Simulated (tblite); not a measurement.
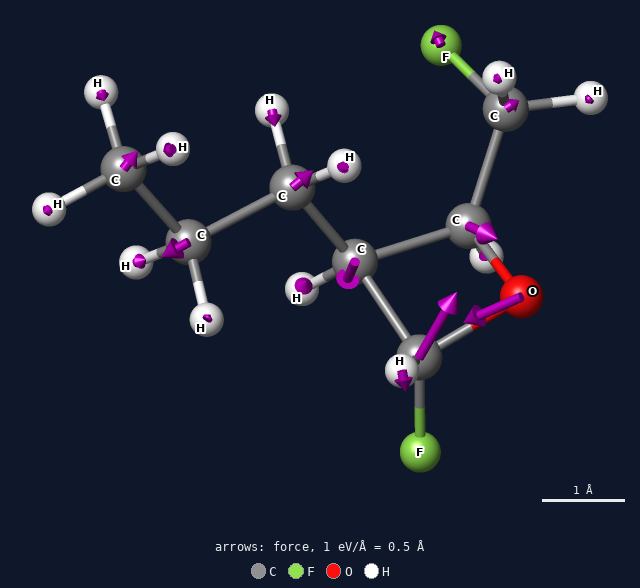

Starting geometry of C7H12F2O with the computed forces as purple arrows. Style: ball-and-stick. Shown at a tilt.

Level of theory: tblite 0.8.0, GFN2-xTB geometry optimisation, gas phase. 

### Is this structure relaxed? If not, where do the atoms go?

It isn't relaxed: the largest force vector, on a C atom, is 2.07 eV/Å. The final displacements have little in common with the starting forces (cosine between the two patterns 0.17). The largest move after the best rigid fit is that of an H atom, 0.38 Å. By element the largest moves are H 0.38 Å, O 0.37 Å, F 0.34 Å, C 0.13 Å. Among the contacts that change: C–O 1.458 → 1.400 Å, C–O 1.466 → 1.436 Å, C–F 1.347 → 1.368 Å, C–C 1.513 → 1.529 Å. Among the angles between lasting bonds that change: F–C–H 111.8° → 106.2°, C–C–H 114.1° → 119.1°, O–C–H 109.7° → 113.5°. After 68 geometry steps the energy has fallen by 5.15 kcal/mol.

The GFN2-xTB geometry optimisation behind this (22 atoms in its input) took 0.85 s of wall time on one thread of Arm Neoverse N1, with a peak memory of 0.18 GiB. The host was shared with other jobs.
